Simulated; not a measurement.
Molecular dynamics, with input and output: AlH2Cl2F (part 1 of 5)

System: AlH2Cl2F.
Method: RHF/def2-SVP.

It belongs to a series of runs on one base structure; here: dynamics from the highest image of the converged band. Figures and captions count atoms from 1; the log counts them from 0 in places.

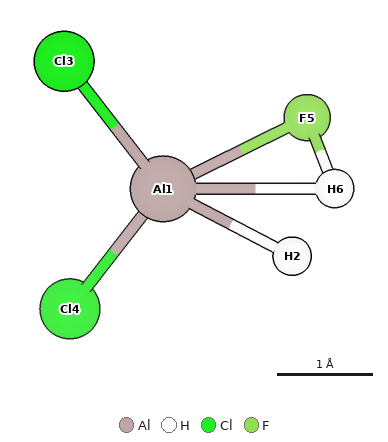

*The starting structure (ball-and-stick view, seen at a tilt; atoms are numbered from 1 in the order of the input). Sticks mark near contacts.*

Input
```yaml
crystal:
  periodic: [false, false, false]
  atoms:
    - { symbol: Al, position_ang: [0.017808, -0.262506, -0.03894] }
    - { symbol: H, position_ang: [0.02302, 0.050574, 1.638166] }
    - { symbol: Cl, position_ang: [1.828984, 0.151869, -0.990117] }
    - { symbol: Cl, position_ang: [-1.819296, 0.099199, -0.963017] }
    - { symbol: F, position_ang: [0.042263, -1.882124, 0.842911] }
    - { symbol: H, position_ang: [0.035022, -1.055513, 1.582996] }
basis:
  gaussian: { orbitals: def2-SVP }
hamiltonian:
  xc: hf
md:
  timestep: 0.5
  n_steps: 200
  ensemble: nve
  temperature: 300.0
  initial_velocities: maxwell_boltzmann
  seed: 6636
```

Machine: 1 thread of AMD EPYC (Zen 5), 64 GiB of memory available, shared host.

Launched with:
```bash
dft run input.yaml --threads 1 --pin off --max-ram 2048MiB --backend cpu --events-out ev --progress --plain --runs-dir out
```

Output
```
Engine: dft, x86_64-unknown-linux-gnu
Functional definition: HF
  exchange = exact_x
  correlation = 0
763 factors; integrals over basis functions are off by at most 3.4e-4 eV
mean field evaluation 1: about -34317.4645 eV, gradient 2.6e1 eV
mean field evaluation 2: about -34317.4935 eV, gradient 2.6e1 eV
mean field evaluation 4: about -34319.1715 eV, gradient 2.0e0 eV
mean field evaluation 8: about -34319.1883 eV, gradient 5.4e-5 eV
mean field -34319.18831065 eV, -1261.2069080351 hartree, gradient 3.0e-5 eV, S^2 0.000000; 0 other end points of the search recorded, 0 dependent functions left out
the calculation of the forces begins
reference -34319.18831065 eV, -1261.2069080351 hartree; 29, 29 occupied and 49, 49 virtual orbitals, 763 factors
md step     0: t =     0.00 fs  T =   300.0 K  F+E_penalty+E_count = -34319.18831065 eV  E_kin = 0.155112 eV  conserved = -34319.03319865 eV  (33 SCF iters)
these checks for a lower state are left out or cut short: starts, cluster_reference, orbital_swaps, neighbouring_geometries, increment
763 factors; integrals over basis functions are off by at most 3.3e-4 eV
mean field evaluation 16: about -34319.1874 eV, gradient 3.0e-3 eV
mean field -34319.18737858 eV, -1261.2068737822 hartree, gradient 3.8e-5 eV, S^2 0.000000; 0 other end points of the search recorded, 0 dependent functions left out
the calculation of the forces begins
reference -34319.18737858 eV, -1261.2068737822 hartree; 29, 29 occupied and 49, 49 virtual orbitals, 763 factors
md step     1: t =     0.50 fs  T =   298.2 K  F+E_penalty+E_count = -34319.18737858 eV  E_kin = 0.154191 eV  conserved = -34319.03318779 eV  (34 SCF iters)
[... from here on the SCF iterations and repeated set-up lines of each step are left out, up to the last step ...]
md step     2: t =     1.00 fs  T =   292.6 K  F+E_penalty+E_count = -34319.18444410 eV  E_kin = 0.151285 eV  conserved = -34319.03315916 eV  (34 SCF iters)
md step     3: t =     1.50 fs  T =   284.0 K  F+E_penalty+E_count = -34319.17996049 eV  E_kin = 0.146844 eV  conserved = -34319.03311618 eV  (34 SCF iters)
md step     4: t =     2.00 fs  T =   273.8 K  F+E_penalty+E_count = -34319.17460927 eV  E_kin = 0.141545 eV  conserved = -34319.03306410 eV  (34 SCF iters)
md step     5: t =     2.50 fs  T =   263.4 K  F+E_penalty+E_count = -34319.16921669 eV  E_kin = 0.136207 eV  conserved = -34319.03300943 eV  (34 SCF iters)
md step     6: t =     3.00 fs  T =   254.7 K  F+E_penalty+E_count = -34319.16465117 eV  E_kin = 0.131692 eV  conserved = -34319.03295921 eV  (33 SCF iters)
md step     7: t =     3.50 fs  T =   249.1 K  F+E_penalty+E_count = -34319.16171243 eV  E_kin = 0.128792 eV  conserved = -34319.03292072 eV  (34 SCF iters)
md step     8: t =     4.00 fs  T =   247.8 K  F+E_penalty+E_count = -34319.16102008 eV  E_kin = 0.128119 eV  conserved = -34319.03290116 eV  (34 SCF iters)
md step     9: t =     4.50 fs  T =   251.4 K  F+E_penalty+E_count = -34319.16290608 eV  E_kin = 0.129998 eV  conserved = -34319.03290788 eV  (34 SCF iters)
md step    10: t =     5.00 fs  T =   259.9 K  F+E_penalty+E_count = -34319.16731089 eV  E_kin = 0.134362 eV  conserved = -34319.03294845 eV  (34 SCF iters)
md step    11: t =     5.50 fs  T =   272.0 K  F+E_penalty+E_count = -34319.17368606 eV  E_kin = 0.140657 eV  conserved = -34319.03302947 eV  (34 SCF iters)
md step    12: t =     6.00 fs  T =   285.8 K  F+E_penalty+E_count = -34319.18092378 eV  E_kin = 0.147771 eV  conserved = -34319.03315255 eV  (34 SCF iters)
md step    13: t =     6.50 fs  T =   298.0 K  F+E_penalty+E_count = -34319.18737648 eV  E_kin = 0.154071 eV  conserved = -34319.03330559 eV  (24 SCF iters)
md step    14: t =     7.00 fs  T =   304.9 K  F+E_penalty+E_count = -34319.19109465 eV  E_kin = 0.157645 eV  conserved = -34319.03344989 eV  (24 SCF iters)
md step    15: t =     7.50 fs  T =   303.5 K  F+E_penalty+E_count = -34319.19045260 eV  E_kin = 0.156940 eV  conserved = -34319.03351302 eV  (24 SCF iters)
md step    16: t =     8.00 fs  T =   293.6 K  F+E_penalty+E_count = -34319.18522106 eV  E_kin = 0.151811 eV  conserved = -34319.03341023 eV  (24 SCF iters)
md step    17: t =     8.50 fs  T =   279.7 K  F+E_penalty+E_count = -34319.17771850 eV  E_kin = 0.144607 eV  conserved = -34319.03311163 eV  (24 SCF iters)
md step    18: t =     9.00 fs  T =   271.4 K  F+E_penalty+E_count = -34319.17303868 eV  E_kin = 0.140312 eV  conserved = -34319.03272660 eV  (24 SCF iters)
md step    19: t =     9.50 fs  T =   279.9 K  F+E_penalty+E_count = -34319.17723802 eV  E_kin = 0.144741 eV  conserved = -34319.03249728 eV  (25 SCF iters)
md step    20: t =    10.00 fs  T =   311.6 K  F+E_penalty+E_count = -34319.19374727 eV  E_kin = 0.161120 eV  conserved = -34319.03262769 eV  (25 SCF iters)
md step    21: t =    10.50 fs  T =   362.5 K  F+E_penalty+E_count = -34319.22050092 eV  E_kin = 0.187417 eV  conserved = -34319.03308373 eV  (25 SCF iters)
md step    22: t =    11.00 fs  T =   419.6 K  F+E_penalty+E_count = -34319.25054411 eV  E_kin = 0.216943 eV  conserved = -34319.03360067 eV  (28 SCF iters)
md step    23: t =    11.50 fs  T =   468.2 K  F+E_penalty+E_count = -34319.27596283 eV  E_kin = 0.242063 eV  conserved = -34319.03389935 eV  (24 SCF iters)
md step    24: t =    12.00 fs  T =   499.4 K  F+E_penalty+E_count = -34319.29208309 eV  E_kin = 0.258213 eV  conserved = -34319.03387020 eV  (24 SCF iters)
md step    25: t =    12.50 fs  T =   513.8 K  F+E_penalty+E_count = -34319.29924864 eV  E_kin = 0.265669 eV  conserved = -34319.03357996 eV  (24 SCF iters)
md step    26: t =    13.00 fs  T =   519.8 K  F+E_penalty+E_count = -34319.30192137 eV  E_kin = 0.268743 eV  conserved = -34319.03317814 eV  (25 SCF iters)
md step    27: t =    13.50 fs  T =   529.2 K  F+E_penalty+E_count = -34319.30640777 eV  E_kin = 0.273593 eV  conserved = -34319.03281485 eV  (25 SCF iters)
md step    28: t =    14.00 fs  T =   552.9 K  F+E_penalty+E_count = -34319.31846978 eV  E_kin = 0.285862 eV  conserved = -34319.03260801 eV  (25 SCF iters)
md step    29: t =    14.50 fs  T =   597.2 K  F+E_penalty+E_count = -34319.34140532 eV  E_kin = 0.308767 eV  conserved = -34319.03263794 eV  (25 SCF iters)
md step    30: t =    15.00 fs  T =   661.1 K  F+E_penalty+E_count = -34319.37475873 eV  E_kin = 0.341819 eV  conserved = -34319.03293947 eV  (24 SCF iters)
md step    31: t =    15.50 fs  T =   735.7 K  F+E_penalty+E_count = -34319.41384217 eV  E_kin = 0.380373 eV  conserved = -34319.03346935 eV  (24 SCF iters)
md step    32: t =    16.00 fs  T =   805.6 K  F+E_penalty+E_count = -34319.45057068 eV  E_kin = 0.416516 eV  conserved = -34319.03405443 eV  (24 SCF iters)
md step    33: t =    16.50 fs  T =   854.7 K  F+E_penalty+E_count = -34319.47631545 eV  E_kin = 0.441940 eV  conserved = -34319.03437568 eV  (24 SCF iters)
md step    34: t =    17.00 fs  T =   875.5 K  F+E_penalty+E_count = -34319.48679070 eV  E_kin = 0.452684 eV  conserved = -34319.03410654 eV  (24 SCF iters)
md step    35: t =    17.50 fs  T =   876.9 K  F+E_penalty+E_count = -34319.48664021 eV  E_kin = 0.453379 eV  conserved = -34319.03326077 eV  (24 SCF iters)
md step    36: t =    18.00 fs  T =   882.5 K  F+E_penalty+E_count = -34319.48870260 eV  E_kin = 0.456267 eV  conserved = -34319.03243515 eV  (24 SCF iters)
md step    37: t =    18.50 fs  T =   914.2 K  F+E_penalty+E_count = -34319.50506742 eV  E_kin = 0.472677 eV  conserved = -34319.03239047 eV  (24 SCF iters)
md step    38: t =    19.00 fs  T =   973.1 K  F+E_penalty+E_count = -34319.53631323 eV  E_kin = 0.503110 eV  conserved = -34319.03320341 eV  (24 SCF iters)
md step    39: t =    19.50 fs  T =  1037.4 K  F+E_penalty+E_count = -34319.57051707 eV  E_kin = 0.536358 eV  conserved = -34319.03415907 eV  (24 SCF iters)
md step    40: t =    20.00 fs  T =  1080.9 K  F+E_penalty+E_count = -34319.59342901 eV  E_kin = 0.558872 eV  conserved = -34319.03455653 eV  (33 SCF iters)
md step    41: t =    20.50 fs  T =  1091.9 K  F+E_penalty+E_count = -34319.59884663 eV  E_kin = 0.564570 eV  conserved = -34319.03427653 eV  (33 SCF iters)
md step    42: t =    21.00 fs  T =  1077.7 K  F+E_penalty+E_count = -34319.59084849 eV  E_kin = 0.557220 eV  conserved = -34319.03362892 eV  (33 SCF iters)
md step    43: t =    21.50 fs  T =  1056.9 K  F+E_penalty+E_count = -34319.57942956 eV  E_kin = 0.546446 eV  conserved = -34319.03298404 eV  (33 SCF iters)
md step    44: t =    22.00 fs  T =  1048.6 K  F+E_penalty+E_count = -34319.57477607 eV  E_kin = 0.542186 eV  conserved = -34319.03258959 eV  (34 SCF iters)
md step    45: t =    22.50 fs  T =  1065.0 K  F+E_penalty+E_count = -34319.58318776 eV  E_kin = 0.550627 eV  conserved = -34319.03256098 eV  (34 SCF iters)
md step    46: t =    23.00 fs  T =  1106.6 K  F+E_penalty+E_count = -34319.60508880 eV  E_kin = 0.572175 eV  conserved = -34319.03291400 eV  (34 SCF iters)
md step    47: t =    23.50 fs  T =  1162.8 K  F+E_penalty+E_count = -34319.63478338 eV  E_kin = 0.601222 eV  conserved = -34319.03356137 eV  (34 SCF iters)
md step    48: t =    24.00 fs  T =  1214.1 K  F+E_penalty+E_count = -34319.66202545 eV  E_kin = 0.627759 eV  conserved = -34319.03426694 eV  (34 SCF iters)
md step    49: t =    24.50 fs  T =  1240.4 K  F+E_penalty+E_count = -34319.67596999 eV  E_kin = 0.641339 eV  conserved = -34319.03463069 eV  (34 SCF iters)
md step    50: t =    25.00 fs  T =  1232.3 K  F+E_penalty+E_count = -34319.67140632 eV  E_kin = 0.637144 eV  conserved = -34319.03426278 eV  (34 SCF iters)
md step    51: t =    25.50 fs  T =  1201.2 K  F+E_penalty+E_count = -34319.65429793 eV  E_kin = 0.621082 eV  conserved = -34319.03321630 eV  (34 SCF iters)
md step    52: t =    26.00 fs  T =  1176.1 K  F+E_penalty+E_count = -34319.64037145 eV  E_kin = 0.608114 eV  conserved = -34319.03225763 eV  (34 SCF iters)
md step    53: t =    26.50 fs  T =  1182.5 K  F+E_penalty+E_count = -34319.64365792 eV  E_kin = 0.611384 eV  conserved = -34319.03227408 eV  (33 SCF iters)
md step    54: t =    27.00 fs  T =  1219.8 K  F+E_penalty+E_count = -34319.66390292 eV  E_kin = 0.630663 eV  conserved = -34319.03324030 eV  (34 SCF iters)
md step    55: t =    27.50 fs  T =  1262.3 K  F+E_penalty+E_count = -34319.68691940 eV  E_kin = 0.652672 eV  conserved = -34319.03424739 eV  (34 SCF iters)
md step    56: t =    28.00 fs  T =  1282.2 K  F+E_penalty+E_count = -34319.69750102 eV  E_kin = 0.662951 eV  conserved = -34319.03455049 eV  (33 SCF iters)
md step    57: t =    28.50 fs  T =  1269.7 K  F+E_penalty+E_count = -34319.69060401 eV  E_kin = 0.656477 eV  conserved = -34319.03412693 eV  (34 SCF iters)
md step    58: t =    29.00 fs  T =  1235.7 K  F+E_penalty+E_count = -34319.67231145 eV  E_kin = 0.638927 eV  conserved = -34319.03338453 eV  (34 SCF iters)
md step    59: t =    29.50 fs  T =  1201.6 K  F+E_penalty+E_count = -34319.65399159 eV  E_kin = 0.621259 eV  conserved = -34319.03273270 eV  (33 SCF iters)
md step    60: t =    30.00 fs  T =  1186.5 K  F+E_penalty+E_count = -34319.64588436 eV  E_kin = 0.613467 eV  conserved = -34319.03241736 eV  (32 SCF iters)
md step    61: t =    30.50 fs  T =  1200.0 K  F+E_penalty+E_count = -34319.65299445 eV  E_kin = 0.620460 eV  conserved = -34319.03253470 eV  (32 SCF iters)
md step    62: t =    31.00 fs  T =  1238.5 K  F+E_penalty+E_count = -34319.67342281 eV  E_kin = 0.640359 eV  conserved = -34319.03306428 eV  (33 SCF iters)
md step    63: t =    31.50 fs  T =  1286.0 K  F+E_penalty+E_count = -34319.69877801 eV  E_kin = 0.664931 eV  conserved = -34319.03384702 eV  (33 SCF iters)
md step    64: t =    32.00 fs  T =  1319.9 K  F+E_penalty+E_count = -34319.71696121 eV  E_kin = 0.682428 eV  conserved = -34319.03453293 eV  (34 SCF iters)
md step    65: t =    32.50 fs  T =  1321.5 K  F+E_penalty+E_count = -34319.71787326 eV  E_kin = 0.683244 eV  conserved = -34319.03462956 eV  (33 SCF iters)
md step    66: t =    33.00 fs  T =  1290.0 K  F+E_penalty+E_count = -34319.70082828 eV  E_kin = 0.666983 eV  conserved = -34319.03384571 eV  (32 SCF iters)
md step    67: t =    33.50 fs  T =  1248.7 K  F+E_penalty+E_count = -34319.67825595 eV  E_kin = 0.645639 eV  conserved = -34319.03261683 eV  (32 SCF iters)
md step    68: t =    34.00 fs  T =  1231.2 K  F+E_penalty+E_count = -34319.66859937 eV  E_kin = 0.636579 eV  conserved = -34319.03202043 eV  (32 SCF iters)
md step    69: t =    34.50 fs  T =  1253.2 K  F+E_penalty+E_count = -34319.68062556 eV  E_kin = 0.647970 eV  conserved = -34319.03265568 eV  (33 SCF iters)
md step    70: t =    35.00 fs  T =  1298.0 K  F+E_penalty+E_count = -34319.70498247 eV  E_kin = 0.671105 eV  conserved = -34319.03387765 eV  (32 SCF iters)
md step    71: t =    35.50 fs  T =  1331.9 K  F+E_penalty+E_count = -34319.72328318 eV  E_kin = 0.688669 eV  conserved = -34319.03461420 eV  (32 SCF iters)
md step    72: t =    36.00 fs  T =  1333.1 K  F+E_penalty+E_count = -34319.72375228 eV  E_kin = 0.689287 eV  conserved = -34319.03446536 eV  (32 SCF iters)
md step    73: t =    36.50 fs  T =  1303.8 K  F+E_penalty+E_count = -34319.70784242 eV  E_kin = 0.674096 eV  conserved = -34319.03374637 eV  (32 SCF iters)
md step    74: t =    37.00 fs  T =  1263.3 K  F+E_penalty+E_count = -34319.68614043 eV  E_kin = 0.653182 eV  conserved = -34319.03295864 eV  (32 SCF iters)
md step    75: t =    37.50 fs  T =  1234.6 K  F+E_penalty+E_count = -34319.67076931 eV  E_kin = 0.638314 eV  conserved = -34319.03245550 eV  (32 SCF iters)
md step    76: t =    38.00 fs  T =  1232.4 K  F+E_penalty+E_count = -34319.66959415 eV  E_kin = 0.637186 eV  conserved = -34319.03240824 eV  (25 SCF iters)
md step    77: t =    38.50 fs  T =  1258.2 K  F+E_penalty+E_count = -34319.68335231 eV  E_kin = 0.650519 eV  conserved = -34319.03283346 eV  (32 SCF iters)
md step    78: t =    39.00 fs  T =  1299.2 K  F+E_penalty+E_count = -34319.70533221 eV  E_kin = 0.671722 eV  conserved = -34319.03360978 eV  (33 SCF iters)
md step    79: t =    39.50 fs  T =  1332.8 K  F+E_penalty+E_count = -34319.72353159 eV  E_kin = 0.689110 eV  conserved = -34319.03442130 eV  (32 SCF iters)
md step    80: t =    40.00 fs  T =  1336.8 K  F+E_penalty+E_count = -34319.72592158 eV  E_kin = 0.691165 eV  conserved = -34319.03475708 eV  (32 SCF iters)
md step    81: t =    40.50 fs  T =  1303.9 K  F+E_penalty+E_count = -34319.70833275 eV  E_kin = 0.674150 eV  conserved = -34319.03418262 eV  (32 SCF iters)
md step    82: t =    41.00 fs  T =  1252.3 K  F+E_penalty+E_count = -34319.68041480 eV  E_kin = 0.647498 eV  conserved = -34319.03291670 eV  (33 SCF iters)
md step    83: t =    41.50 fs  T =  1217.5 K  F+E_penalty+E_count = -34319.66151163 eV  E_kin = 0.629491 eV  conserved = -34319.03202091 eV  (33 SCF iters)
md step    84: t =    42.00 fs  T =  1223.3 K  F+E_penalty+E_count = -34319.66490880 eV  E_kin = 0.632510 eV  conserved = -34319.03239878 eV  (26 SCF iters)
md step    85: t =    42.50 fs  T =  1259.8 K  F+E_penalty+E_count = -34319.68503805 eV  E_kin = 0.651385 eV  conserved = -34319.03365288 eV  (33 SCF iters)
md step    86: t =    43.00 fs  T =  1292.9 K  F+E_penalty+E_count = -34319.70306200 eV  E_kin = 0.668462 eV  conserved = -34319.03460035 eV  (34 SCF iters)
md step    87: t =    43.50 fs  T =  1294.5 K  F+E_penalty+E_count = -34319.70391680 eV  E_kin = 0.669297 eV  conserved = -34319.03461993 eV  (32 SCF iters)
md step    88: t =    44.00 fs  T =  1261.7 K  F+E_penalty+E_count = -34319.68626414 eV  E_kin = 0.652332 eV  conserved = -34319.03393181 eV  (32 SCF iters)
md step    89: t =    44.50 fs  T =  1212.4 K  F+E_penalty+E_count = -34319.65995946 eV  E_kin = 0.626882 eV  conserved = -34319.03307787 eV  (33 SCF iters)
md step    90: t =    45.00 fs  T =  1171.1 K  F+E_penalty+E_count = -34319.63800498 eV  E_kin = 0.605525 eV  conserved = -34319.03247976 eV  (33 SCF iters)
md step    91: t =    45.50 fs  T =  1155.4 K  F+E_penalty+E_count = -34319.62974815 eV  E_kin = 0.597402 eV  conserved = -34319.03234599 eV  (25 SCF iters)
md step    92: t =    46.00 fs  T =  1169.3 K  F+E_penalty+E_count = -34319.63729578 eV  E_kin = 0.604577 eV  conserved = -34319.03271891 eV  (26 SCF iters)
md step    93: t =    46.50 fs  T =  1201.6 K  F+E_penalty+E_count = -34319.65477161 eV  E_kin = 0.621281 eV  conserved = -34319.03349104 eV  (32 SCF iters)
md step    94: t =    47.00 fs  T =  1229.8 K  F+E_penalty+E_count = -34319.67023613 eV  E_kin = 0.635880 eV  conserved = -34319.03435569 eV  (32 SCF iters)
md step    95: t =    47.50 fs  T =  1230.2 K  F+E_penalty+E_count = -34319.67083960 eV  E_kin = 0.636050 eV  conserved = -34319.03478994 eV  (33 SCF iters)
md step    96: t =    48.00 fs  T =  1192.7 K  F+E_penalty+E_count = -34319.65096387 eV  E_kin = 0.616662 eV  conserved = -34319.03430203 eV  (33 SCF iters)
md step    97: t =    48.50 fs  T =  1133.5 K  F+E_penalty+E_count = -34319.61909417 eV  E_kin = 0.586067 eV  conserved = -34319.03302669 eV  (33 SCF iters)
md step    98: t =    49.00 fs  T =  1088.6 K  F+E_penalty+E_count = -34319.59485634 eV  E_kin = 0.562838 eV  conserved = -34319.03201862 eV  (33 SCF iters)
md step    99: t =    49.50 fs  T =  1084.9 K  F+E_penalty+E_count = -34319.59324323 eV  E_kin = 0.560944 eV  conserved = -34319.03229903 eV  (25 SCF iters)
md step   100: t =    50.00 fs  T =  1115.1 K  F+E_penalty+E_count = -34319.61012111 eV  E_kin = 0.576555 eV  conserved = -34319.03356621 eV  (32 SCF iters)
md step   101: t =    50.50 fs  T =  1144.7 K  F+E_penalty+E_count = -34319.62647145 eV  E_kin = 0.591875 eV  conserved = -34319.03459639 eV  (32 SCF iters)
md step   102: t =    51.00 fs  T =  1143.7 K  F+E_penalty+E_count = -34319.62601840 eV  E_kin = 0.591350 eV  conserved = -34319.03466792 eV  (32 SCF iters)
md step   103: t =    51.50 fs  T =  1107.4 K  F+E_penalty+E_count = -34319.60653988 eV  E_kin = 0.572563 eV  conserved = -34319.03397734 eV  (32 SCF iters)
md step   104: t =    52.00 fs  T =  1053.6 K  F+E_penalty+E_count = -34319.57782284 eV  E_kin = 0.544733 eV  conserved = -34319.03308986 eV  (33 SCF iters)
md step   105: t =    52.50 fs  T =  1007.4 K  F+E_penalty+E_count = -34319.55332438 eV  E_kin = 0.520868 eV  conserved = -34319.03245680 eV  (32 SCF iters)
md step   106: t =    53.00 fs  T =   987.6 K  F+E_penalty+E_count = -34319.54291798 eV  E_kin = 0.510615 eV  conserved = -34319.03230265 eV  (25 SCF iters)
md step   107: t =    53.50 fs  T =   998.7 K  F+E_penalty+E_count = -34319.54903295 eV  E_kin = 0.516359 eV  conserved = -34319.03267397 eV  (26 SCF iters)
md step   108: t =    54.00 fs  T =  1029.6 K  F+E_penalty+E_count = -34319.56582652 eV  E_kin = 0.532366 eV  conserved = -34319.03346042 eV  (33 SCF iters)
md step   109: t =    54.50 fs  T =  1057.6 K  F+E_penalty+E_count = -34319.58114810 eV  E_kin = 0.546802 eV  conserved = -34319.03434601 eV  (34 SCF iters)
md step   110: t =    55.00 fs  T =  1058.0 K  F+E_penalty+E_count = -34319.58184588 eV  E_kin = 0.547053 eV  conserved = -34319.03479245 eV  (32 SCF iters)
md step   111: t =    55.50 fs  T =  1020.9 K  F+E_penalty+E_count = -34319.56214951 eV  E_kin = 0.527855 eV  conserved = -34319.03429453 eV  (32 SCF iters)
md step   112: t =    56.00 fs  T =   962.7 K  F+E_penalty+E_count = -34319.53075392 eV  E_kin = 0.497730 eV  conserved = -34319.03302359 eV  (33 SCF iters)
md step   113: t =    56.50 fs  T =   919.8 K  F+E_penalty+E_count = -34319.50759317 eV  E_kin = 0.475583 eV  conserved = -34319.03201031 eV  (26 SCF iters)
md step   114: t =    57.00 fs  T =   919.5 K  F+E_penalty+E_count = -34319.50776001 eV  E_kin = 0.475441 eV  conserved = -34319.03231939 eV  (25 SCF iters)
md step   115: t =    57.50 fs  T =   953.7 K  F+E_penalty+E_count = -34319.52669388 eV  E_kin = 0.493076 eV  conserved = -34319.03361792 eV  (33 SCF iters)
```

Timing: the run behind this (6 atoms in its input) took 86 s of wall time on one thread of AMD EPYC 9R45 (Zen 5). The machine was shared, so the time is rough. The program was a development build.
